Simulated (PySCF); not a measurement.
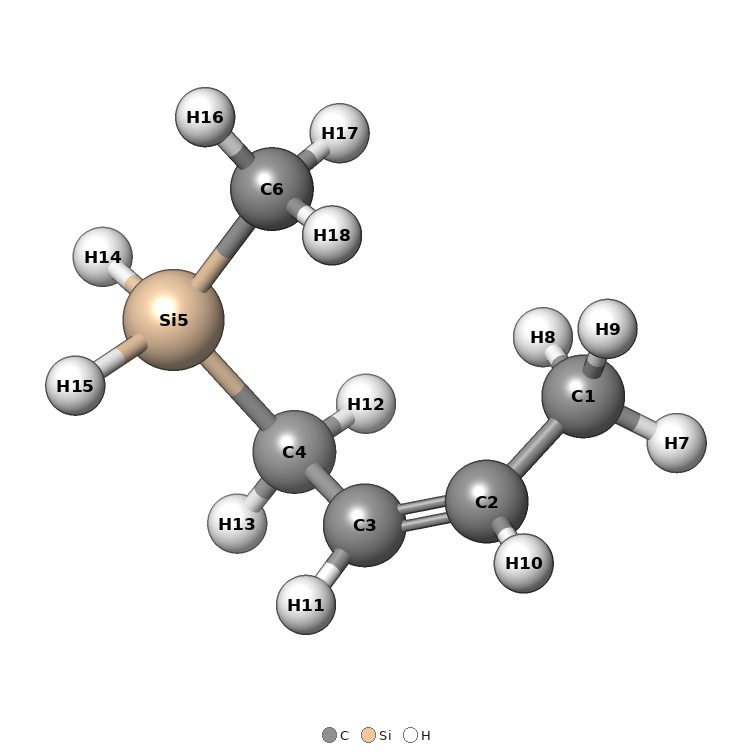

The computed structure is the end point of a GFN2-xTB optimisation. No frequency run is at hand to confirm it as a minimum. Method: B3LYP/pcJ-1 indirect spin-spin coupling, non-relativistic, gas phase (PySCF 2.14.0). Isotopes: 13C, 1H, 29Si.

Give the spin–spin coupling constants of these pairs, with the number of bonds between them: C4/Si5, Si5/H14, Si5/H15, C3/Si5, Si5/H12, Si5/H13, Si5/H16, Si5/H17, Si5/H18, C2/Si5, Si5/H11.

```
    pair  bonds apart  J (Hz)
 C4, Si5            1   −45.4
Si5, H14            1  −200.6
Si5, H15            1  −208.1
 C3, Si5            2     5.6
Si5, H12            2     6.2
Si5, H13            2     8.3
Si5, H16            2     4.7
Si5, H17            2     5.2
Si5, H18            2     6.3
 C2, Si5            3    −5.6
Si5, H11            3    −2.3
```

The geometry is semi-empirical. Around Si such bond lengths and angles can be off by a tenth of an ångström or more and by several degrees, and values that hang on the shape move with them.

Run time: the B3LYP/pcJ-1 indirect spin-spin coupling run behind this (18 atoms in its input) took 2.7 min (wall time) on one thread of Arm Neoverse N1, with a peak memory of 1.2 GiB. The host was shared with other jobs.
